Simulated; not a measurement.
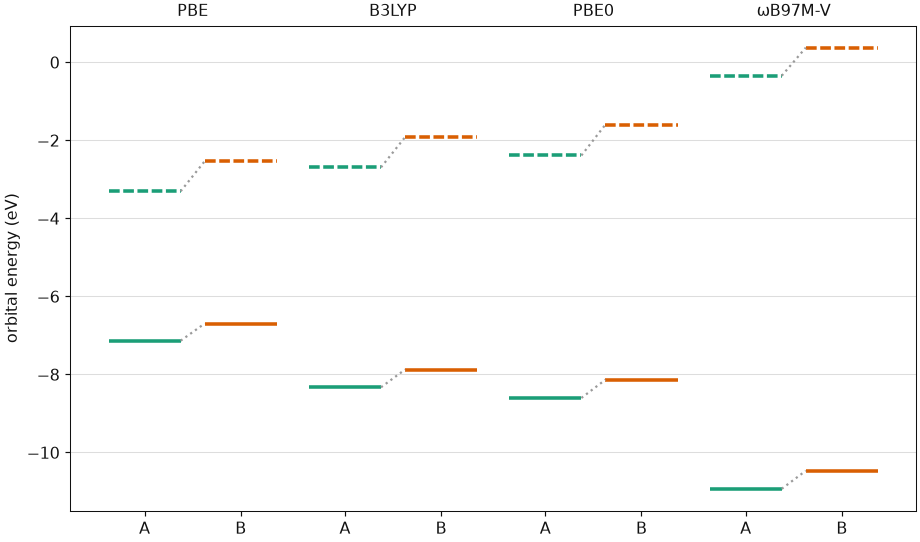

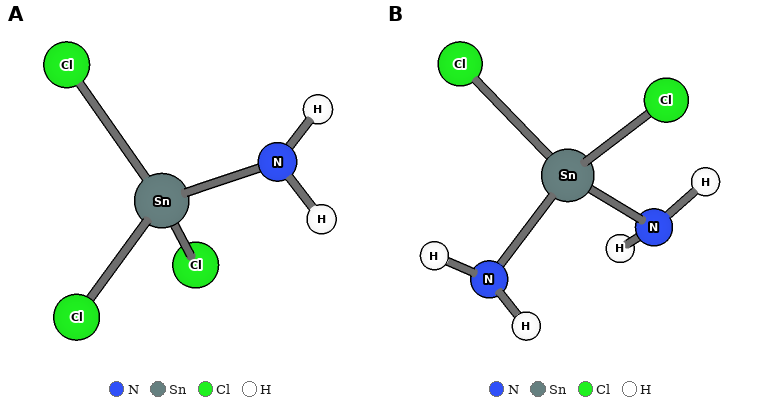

One change: A, SnNH₂Cl₃ (SMILES [NH2][Sn]([Cl])([Cl])[Cl]), becomes B, SnN₂H₄Cl₂ (SMILES [NH2][Sn]([NH2])([Cl])[Cl]). Cl on Sn is replaced by NH₂. HOMO (solid) and LUMO (dashed) computed in def2-TZVPP at PBE0-D4/def2-TZVP geometries, both minima by their frequencies, gas phase. Empty levels above zero depend strongly on the basis.

Question: What does the change do to HOMO and LUMO?

Answer: PBE: the HOMO rises by 0.44 eV, the LUMO rises by 0.77 eV, and the separation goes from 3.83 to 4.16 eV. B3LYP: the HOMO rises by 0.45 eV, the LUMO rises by 0.77 eV, and the separation goes from 5.64 to 5.95 eV. PBE0: the HOMO rises by 0.47 eV, the LUMO rises by 0.79 eV, and the separation goes from 6.21 to 6.54 eV. ωB97M-V: the HOMO rises by 0.46 eV, the LUMO rises by 0.72 eV, and the separation goes from 10.58 to 10.84 eV.

Question: Do the functionals agree on the effect?

Answer: They agree on the direction for both levels; the HOMO shift lies between 0.44 and 0.47 eV and the LUMO shift between 0.72 and 0.79 eV, while the separations themselves differ by up to 6.8 eV between functionals.

Known limits of this run: core potentials past krypton; spin-orbit coupling is left out, and with Sn it can shift these values.
